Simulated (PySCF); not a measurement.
# B⁺, B²⁺: excitation energies in def2-TZVPPD

Aim: the excitation energy of boron from differences of total energies, at each level of theory, and how far each lands from the tabulated value where there is one.

Program: PySCF 2.14.0. Level of theory: unrestricted determinants in a Gaussian basis, no spin-orbit coupling in the energies. These are calculated values, not measurements, unless marked.

**1. The atom as given**

| Property | Result |
| --- | --- |
| Element | boron (Z = 5) |
| Basis | def2-TZVPPD (6s3p3d1f, 37 functions) |
| Hamiltonian | the non-relativistic Hamiltonian (point nucleus) |
| State 1 | B⁺: [He] 2s1 2p1, high-spin 3P determinant (an excited configuration) |
| State 2 | B⁺: [He] 2s1 2p1, 2s spin antiparallel (an excited configuration) |
| State 3 | B²⁺: [He] 3d1, 2D determinant (an excited configuration) |
| State 4 | B²⁺: [He] 2p1, 2P determinant (an excited configuration) |
| Needed too, but not shown | B⁺ [He] 2s2 (1S), B²⁺ [He] 2s1 (2S) |
| Methods | UHF, LDA, PBE, PBE0, r2SCAN, M06, r2SCAN0, LC-wPBE, TPSS, MP2 |
| Core shells frozen in the correlated runs | valence: 1s2; valence and next inner shell: nothing (for B⁺) |

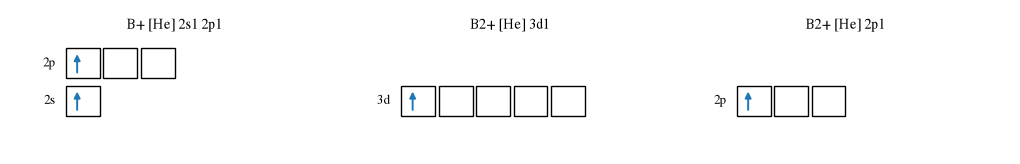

Occupation of the outer shells (arrows by Hund's rule).

One driver process ran all states and methods and kept the integrals in memory. Each run is shown as a PySCF script that sums up its settings (the driver passes frozen orbitals as a list and adds second-order terms of double hybrids); the logs are those of the runs themselves. The driver starts from symmetry-adapted Hartree-Fock orbitals, holds the occupation by maximum overlap and uses a logarithmic radial grid for functionals, so a plain start would take other cycles.

The integrals over 37 functions and the set-up took 0.11 s of CPU time.

**2. B⁺ [He] 2s1 2p1: the ladder of methods**

Level: UHF.

File input.py:

```python
from pyscf import gto, scf, dft, mp, cc
import basis_set_exchange as bse
mol = gto.M(atom="B 0 0 0", charge=1, spin=2, symmetry="D2h",
            basis=gto.basis.parse(bse.get_basis("def2-TZVPPD", elements=["B"], fmt="nwchem")))
mf = scf.UHF(mol)
mf.irrep_nelec = {'Ag': (2, 1), 'B2u': (1, 0)}
mf.kernel()
```

Log:

```text
damping factor = 0
level_shift factor = 0
DIIS = <class 'pyscf.scf.diis.CDIIS'>
diis_start_cycle = 1
diis_space = 10
diis_damp = 0
SCF conv_tol = 1e-09
SCF conv_tol_grad = None
number electrons alpha = 3  beta = 1
cycle= 1 E= -24.1214142400314  delta_E= -0.00211  |g|= 0.0141  |ddm|= 0.0307
cycle= 2 E= -24.1215786803561  delta_E= -0.000164  |g|= 0.00395  |ddm|= 0.00922
cycle= 3 E= -24.1215939628486  delta_E= -1.53e-05  |g|= 0.00015  |ddm|= 0.00389
cycle= 4 E= -24.1215939835775  delta_E= -2.07e-08  |g|= 7.98e-06  |ddm|= 0.000204
cycle= 5 E= -24.121593983627  delta_E= -4.96e-11  |g|= 1.03e-06  |ddm|= 1.45e-05
converged SCF energy = -24.121593983627  <S^2> = 2.0000107  2S+1 = 3.0000072
```

CPU time 0.25 s on a shared host, the integrals not counted.

Orbital energies by shell (radii are means over both spins):

```csv
shell,electrons,mean orbital energy (eV),spread (eV),rms radius (bohr)
1s α,1,-222.93,0,0.379
1s β,1,-220.93,0,0.379
2s α,1,-26.693,0,1.91
2p α,1,-20.579,0,1.98
```

⟨S²⟩ = 2.000, ⟨L²⟩ = 2.01.

Spin-orbit constants on these orbitals (cm⁻¹; bare nucleus, screened nucleus, mean field): 2p 33.72, 20.23, 15.40. To first order in LS coupling the lowest level has J = 0 and lies 0.00191 eV below the centre of the term.

Level: LDA.

input.py differs from the last one in:

```diff
@@ -4,3 +4,3 @@
             basis=gto.basis.parse(bse.get_basis("def2-TZVPPD", elements=["B"], fmt="nwchem")))
-mf = scf.UHF(mol)
+mf = dft.UKS(mol, xc="LDA,VWN")
 mf.irrep_nelec = {'Ag': (2, 1), 'B2u': (1, 0)}
```

Log:

```text
damping factor = 0
level_shift factor = 0
DIIS = <class 'pyscf.scf.diis.CDIIS'>
diis_start_cycle = 1
diis_space = 10
diis_damp = 0
SCF conv_tol = 1e-09
SCF conv_tol_grad = None
number electrons alpha = 3  beta = 1
XC functionals = LDA,VWN
    P. A. M. Dirac.,  Math. Proc. Cambridge Philos. Soc. 26, 376 (1930)
    F. Bloch.,  Z. Phys. 57, 545 (1929)
    S. H. Vosko, L. Wilk, and M. Nusair.,  Can. J. Phys. 58, 1200 (1980)
cycle= 1 E= -23.886747535665  delta_E= -0.003  |g|= 0.0212  |ddm|= 0.0847
cycle= 2 E= -23.8867765821819  delta_E= -2.9e-05  |g|= 0.00284  |ddm|= 0.0113
cycle= 3 E= -23.8867773841056  delta_E= -8.02e-07  |g|= 8.1e-05  |ddm|= 0.00174
cycle= 4 E= -23.8867773881152  delta_E= -4.01e-09  |g|= 1.76e-06  |ddm|= 0.000161
cycle= 5 E= -23.8867773881172  delta_E= -1.98e-12  |g|= 1.82e-08  |ddm|= 3.62e-06
converged SCF energy = -23.8867773881172  <S^2> = 2.0000063  2S+1 = 3.0000042
```

CPU time 0.24 s on a shared host, the integrals not counted.

Level: PBE.

input.py differs from the last one in:

```diff
@@ -4,3 +4,3 @@
             basis=gto.basis.parse(bse.get_basis("def2-TZVPPD", elements=["B"], fmt="nwchem")))
-mf = dft.UKS(mol, xc="LDA,VWN")
+mf = dft.UKS(mol, xc="PBE")
 mf.irrep_nelec = {'Ag': (2, 1), 'B2u': (1, 0)}
```

Log:

```text
damping factor = 0
level_shift factor = 0
DIIS = <class 'pyscf.scf.diis.CDIIS'>
diis_start_cycle = 1
diis_space = 10
diis_damp = 0
SCF conv_tol = 1e-09
SCF conv_tol_grad = None
number electrons alpha = 3  beta = 1
XC functionals = PBE
    J. P. Perdew, K. Burke, and M. Ernzerhof.,  Phys. Rev. Lett. 77, 3865 (1996)
    J. P. Perdew, K. Burke, and M. Ernzerhof.,  Phys. Rev. Lett. 78, 1396 (1997)
    J. P. Perdew, K. Burke, and M. Ernzerhof.,  Phys. Rev. Lett. 77, 3865 (1996)
    J. P. Perdew, K. Burke, and M. Ernzerhof.,  Phys. Rev. Lett. 78, 1396 (1997)
cycle= 1 E= -24.1457720924417  delta_E= -0.00159  |g|= 0.00403  |ddm|= 0.0817
cycle= 2 E= -24.1457746446758  delta_E= -2.55e-06  |g|= 0.00034  |ddm|= 0.00445
cycle= 3 E= -24.1457746598318  delta_E= -1.52e-08  |g|= 1.34e-05  |ddm|= 0.00017
cycle= 4 E= -24.1457746599327  delta_E= -1.01e-10  |g|= 1.36e-06  |ddm|= 2.33e-05
converged SCF energy = -24.1457746599327  <S^2> = 2.0000035  2S+1 = 3.0000023
```

CPU time 0.55 s on a shared host, the integrals not counted.

Level: PBE0.

input.py differs from the last one in:

```diff
@@ -4,3 +4,3 @@
             basis=gto.basis.parse(bse.get_basis("def2-TZVPPD", elements=["B"], fmt="nwchem")))
-mf = dft.UKS(mol, xc="PBE")
+mf = dft.UKS(mol, xc="PBE0")
 mf.irrep_nelec = {'Ag': (2, 1), 'B2u': (1, 0)}
```

Log:

```text
damping factor = 0
level_shift factor = 0
DIIS = <class 'pyscf.scf.diis.CDIIS'>
diis_start_cycle = 1
diis_space = 10
diis_damp = 0
SCF conv_tol = 1e-09
SCF conv_tol_grad = None
number electrons alpha = 3  beta = 1
XC functionals = PBE0
    C. Adamo and V. Barone.,  J. Chem. Phys. 110, 6158 (1999)
    M. Ernzerhof and G. E. Scuseria.,  J. Chem. Phys. 110, 5029 (1999)
cycle= 1 E= -24.1561633544686  delta_E= -0.00126  |g|= 0.00432  |ddm|= 0.0575
cycle= 2 E= -24.156173482688  delta_E= -1.01e-05  |g|= 0.000428  |ddm|= 0.00585
cycle= 3 E= -24.1561736313085  delta_E= -1.49e-07  |g|= 3.07e-05  |ddm|= 0.000675
cycle= 4 E= -24.1561736318994  delta_E= -5.91e-10  |g|= 1.7e-06  |ddm|= 3.84e-05
converged SCF energy = -24.1561736318994  <S^2> = 2.0000036  2S+1 = 3.0000024
```

CPU time 0.44 s on a shared host, the integrals not counted.

Level: r2SCAN.

input.py differs from the last one in:

```diff
@@ -4,3 +4,3 @@
             basis=gto.basis.parse(bse.get_basis("def2-TZVPPD", elements=["B"], fmt="nwchem")))
-mf = dft.UKS(mol, xc="PBE0")
+mf = dft.UKS(mol, xc="R2SCAN")
 mf.irrep_nelec = {'Ag': (2, 1), 'B2u': (1, 0)}
```

Log:

```text
damping factor = 0
level_shift factor = 0
DIIS = <class 'pyscf.scf.diis.CDIIS'>
diis_start_cycle = 1
diis_space = 10
diis_damp = 0
SCF conv_tol = 1e-09
SCF conv_tol_grad = None
number electrons alpha = 3  beta = 1
XC functionals = R2SCAN
    J. W. Furness, A. D. Kaplan, J. Ning, J. P. Perdew, and J. Sun.,  J. Phys. Chem. Lett. 11, 8208-8215 (2020)
    J. W. Furness, A. D. Kaplan, J. Ning, J. P. Perdew, and J. Sun.,  J. Phys. Chem. Lett. 11, 9248-9248 (2020)
    J. W. Furness, A. D. Kaplan, J. Ning, J. P. Perdew, and J. Sun.,  J. Phys. Chem. Lett. 11, 8208-8215 (2020)
    J. W. Furness, A. D. Kaplan, J. Ning, J. P. Perdew, and J. Sun.,  J. Phys. Chem. Lett. 11, 9248-9248 (2020)
cycle= 1 E= -24.1820946338026  delta_E= -0.00144  |g|= 0.00431  |ddm|= 0.0561
cycle= 2 E= -24.1821015496873  delta_E= -6.92e-06  |g|= 0.000368  |ddm|= 0.00415
cycle= 3 E= -24.1821016074422  delta_E= -5.78e-08  |g|= 2.41e-05  |ddm|= 0.000603
cycle= 4 E= -24.1821016076054  delta_E= -1.63e-10  |g|= 2.05e-06  |ddm|= 2.51e-05
converged SCF energy = -24.1821016076054  <S^2> = 2.0000114  2S+1 = 3.0000076
```

It used 0.76 s of CPU time after the integrals (shared host).

Level: M06.

input.py differs from the last one in:

```diff
@@ -4,3 +4,3 @@
             basis=gto.basis.parse(bse.get_basis("def2-TZVPPD", elements=["B"], fmt="nwchem")))
-mf = dft.UKS(mol, xc="R2SCAN")
+mf = dft.UKS(mol, xc="M06")
 mf.irrep_nelec = {'Ag': (2, 1), 'B2u': (1, 0)}
```

Log:

```text
damping factor = 0
level_shift factor = 0
DIIS = <class 'pyscf.scf.diis.CDIIS'>
diis_start_cycle = 1
diis_space = 10
diis_damp = 0
SCF conv_tol = 1e-09
SCF conv_tol_grad = None
number electrons alpha = 3  beta = 1
XC functionals = M06
    Y. Zhao and D. G. Truhlar.,  Theor. Chem. Acc. 120, 215 (2008)
    Y. Zhao and D. G. Truhlar.,  Theor. Chem. Acc. 120, 215 (2008)
cycle= 1 E= -24.178349009523  delta_E= -0.000712  |g|= 0.00245  |ddm|= 0.0552
cycle= 2 E= -24.1783530228534  delta_E= -4.01e-06  |g|= 0.000276  |ddm|= 0.00398
cycle= 3 E= -24.1783530911222  delta_E= -6.83e-08  |g|= 2.17e-05  |ddm|= 0.000388
cycle= 4 E= -24.1783530915001  delta_E= -3.78e-10  |g|= 2.02e-06  |ddm|= 3.7e-05
converged SCF energy = -24.1783530915001  <S^2> = 2.0000136  2S+1 = 3.0000091
```

CPU time 0.76 s on a shared host, the integrals not counted.

Level: r2SCAN0.

input.py differs from the last one in:

```diff
@@ -4,3 +4,3 @@
             basis=gto.basis.parse(bse.get_basis("def2-TZVPPD", elements=["B"], fmt="nwchem")))
-mf = dft.UKS(mol, xc="M06")
+mf = dft.UKS(mol, xc="HYB_MGGA_XC_R2SCAN0")
 mf.irrep_nelec = {'Ag': (2, 1), 'B2u': (1, 0)}
```

Log:

```text
damping factor = 0
level_shift factor = 0
DIIS = <class 'pyscf.scf.diis.CDIIS'>
diis_start_cycle = 1
diis_space = 10
diis_damp = 0
SCF conv_tol = 1e-09
SCF conv_tol_grad = None
number electrons alpha = 3  beta = 1
XC functionals = HYB_MGGA_XC_R2SCAN0
    M. Bursch, H. Neugebauer, S. Ehlert, and S. Grimme.,  J. Chem. Phys. 156, 134105 (2022)
cycle= 1 E= -24.1825762159339  delta_E= -0.00133  |g|= 0.00547  |ddm|= 0.045
cycle= 2 E= -24.1825944590967  delta_E= -1.82e-05  |g|= 0.000661  |ddm|= 0.00446
cycle= 3 E= -24.1825948018675  delta_E= -3.43e-07  |g|= 2.03e-05  |ddm|= 0.000723
cycle= 4 E= -24.1825948022052  delta_E= -3.38e-10  |g|= 9.19e-07  |ddm|= 3.06e-05
converged SCF energy = -24.1825948022052  <S^2> = 2.0000093  2S+1 = 3.0000062
```

CPU time 0.77 s on a shared host, the integrals not counted.

Level: LC-wPBE.

input.py differs from the last one in:

```diff
@@ -4,3 +4,3 @@
             basis=gto.basis.parse(bse.get_basis("def2-TZVPPD", elements=["B"], fmt="nwchem")))
-mf = dft.UKS(mol, xc="HYB_MGGA_XC_R2SCAN0")
+mf = dft.UKS(mol, xc="LC_WPBE")
 mf.irrep_nelec = {'Ag': (2, 1), 'B2u': (1, 0)}
```

Log:

```text
damping factor = 0
level_shift factor = 0
DIIS = <class 'pyscf.scf.diis.CDIIS'>
diis_start_cycle = 1
diis_space = 10
diis_damp = 0
SCF conv_tol = 1e-09
SCF conv_tol_grad = None
number electrons alpha = 3  beta = 1
XC functionals = LC_WPBE
    O. A. Vydrov and G. E. Scuseria.,  J. Chem. Phys. 125, 234109 (2006)
cycle= 1 E= -24.1622493958752  delta_E= -0.00186  |g|= 0.0092  |ddm|= 0.0659
cycle= 2 E= -24.1623023730695  delta_E= -5.3e-05  |g|= 0.00187  |ddm|= 0.0113
cycle= 3 E= -24.1623058463351  delta_E= -3.47e-06  |g|= 0.00024  |ddm|= 0.003
cycle= 4 E= -24.1623059113644  delta_E= -6.5e-08  |g|= 2.36e-05  |ddm|= 0.000377
cycle= 5 E= -24.1623059119929  delta_E= -6.28e-10  |g|= 2.73e-06  |ddm|= 3.63e-05
converged SCF energy = -24.1623059119929  <S^2> = 2.0000031  2S+1 = 3.0000021
```

It used 0.65 s of CPU time after the integrals (shared host).

Level: TPSS.

input.py differs from the last one in:

```diff
@@ -4,3 +4,3 @@
             basis=gto.basis.parse(bse.get_basis("def2-TZVPPD", elements=["B"], fmt="nwchem")))
-mf = dft.UKS(mol, xc="LC_WPBE")
+mf = dft.UKS(mol, xc="TPSS")
 mf.irrep_nelec = {'Ag': (2, 1), 'B2u': (1, 0)}
```

Log:

```text
damping factor = 0
level_shift factor = 0
DIIS = <class 'pyscf.scf.diis.CDIIS'>
diis_start_cycle = 1
diis_space = 10
diis_damp = 0
SCF conv_tol = 1e-09
SCF conv_tol_grad = None
number electrons alpha = 3  beta = 1
XC functionals = TPSS
    J. Tao, J. P. Perdew, V. N. Staroverov, and G. E. Scuseria.,  Phys. Rev. Lett. 91, 146401 (2003)
    J. P. Perdew, J. Tao, V. N. Staroverov, and G. E. Scuseria.,  J. Chem. Phys. 120, 6898 (2004)
    J. Tao, J. P. Perdew, V. N. Staroverov, and G. E. Scuseria.,  Phys. Rev. Lett. 91, 146401 (2003)
    J. P. Perdew, J. Tao, V. N. Staroverov, and G. E. Scuseria.,  J. Chem. Phys. 120, 6898 (2004)
cycle= 1 E= -24.1976307674364  delta_E= -0.00114  |g|= 0.0022  |ddm|= 0.0557
cycle= 2 E= -24.1976333378538  delta_E= -2.57e-06  |g|= 0.000203  |ddm|= 0.00411
cycle= 3 E= -24.1976333583723  delta_E= -2.05e-08  |g|= 3.61e-05  |ddm|= 0.000272
cycle= 4 E= -24.197633358843  delta_E= -4.71e-10  |g|= 9.8e-07  |ddm|= 4.46e-05
converged SCF energy = -24.197633358843  <S^2> = 2.0000053  2S+1 = 3.0000036
```

It used 0.81 s of CPU time after the integrals (shared host).

**3. B⁺ [He] 2s1 2p1, continued**

Level: MP2 (valence).

Edit input.py of step 2 so:

```diff
@@ -4,4 +4,5 @@
             basis=gto.basis.parse(bse.get_basis("def2-TZVPPD", elements=["B"], fmt="nwchem")))
-mf = dft.UKS(mol, xc="TPSS")
+mf = scf.UHF(mol)
 mf.irrep_nelec = {'Ag': (2, 1), 'B2u': (1, 0)}
 mf.kernel()
+mp.UMP2(mf, frozen=1).kernel()
```

This step left no log, only its results.

With 2 electrons correlated, the MP2 correlation energy is -0.00293 hartree (-0.00293 same spin, 0.00000 opposite spin); the SCS form gives -0.00098. Largest pairs of shells: 2s-2p -0.0029, 2s-2s 0.0000, 2p-2p 0.0000.

Level: MP2 (valence and next inner shell).

input.py differs from the last one in:

```diff
@@ -7,2 +7,2 @@
 mf.kernel()
-mp.UMP2(mf, frozen=1).kernel()
+mp.UMP2(mf, frozen=0).kernel()
```

No log was kept for this step.

It used 0.01 s of CPU time after the integrals (shared host).

With 4 electrons correlated, the MP2 correlation energy is -0.01759 hartree (-0.00334 same spin, -0.01424 opposite spin); the SCS form gives -0.01821. Largest pairs of shells: 1s-1s -0.0124, 2s-2p -0.0029, 1s-2s -0.0014, 1s-2p -0.0008, 2s-2s 0.0000.

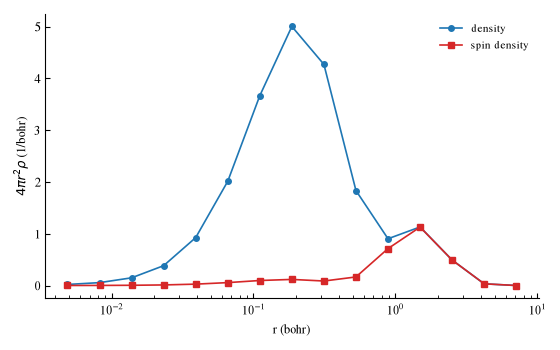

Radial density 4πr²ρ of B⁺ at UHF, at 15 stored radii joined by straight lines.

[end of part 1 of 4]
